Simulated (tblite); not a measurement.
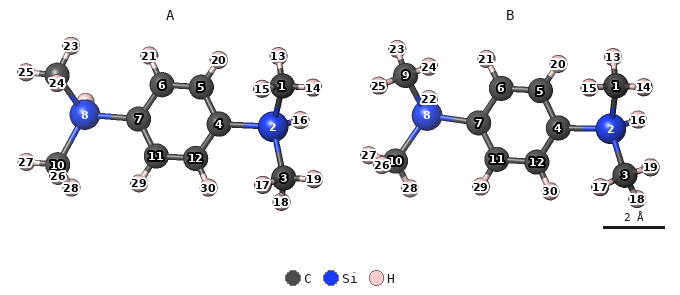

Two geometries of C10H18Si2, drawn at one scale. One is the start of a relaxation, the other its converged end. The picture is a ball-and-stick view, seen at a tilt.

All numbers below come from GFN2-xTB geometry optimisation, gas phase (tblite 0.8.0). 

**Which of the two is the end point?**

Structure A is the relaxed one. The atom that moves furthest after the best rigid fit is H24 (1.20 Å). By element the largest moves are H 1.20 Å, C 0.31 Å, Si 0.11 Å. Near-neighbour distances that change, for instance: Si2–C3 1.834 → 1.902 Å, C7–Si8 1.826 → 1.893 Å, Si8–C10 1.841 → 1.901 Å, Si2–C4 1.840 → 1.894 Å. Bond angles that change, for instance: H13–C1–H14 113.0° → 107.4°, Si2–C1–H15 106.4° → 111.6°, H26–C10–H28 112.1° → 107.8°. Groups turn about Si8–C9 by about 60°, Si8–C10 by about 25°. Over 154 geometry steps the energy falls by 16.0 kcal/mol.

Timing: the GFN2-xTB geometry optimisation behind this (30 atoms in its input) needed 2 s of wall time on one thread of Arm Neoverse V2, with a peak memory of 0.18 GiB. The host was shared with other jobs, which can slow a run.
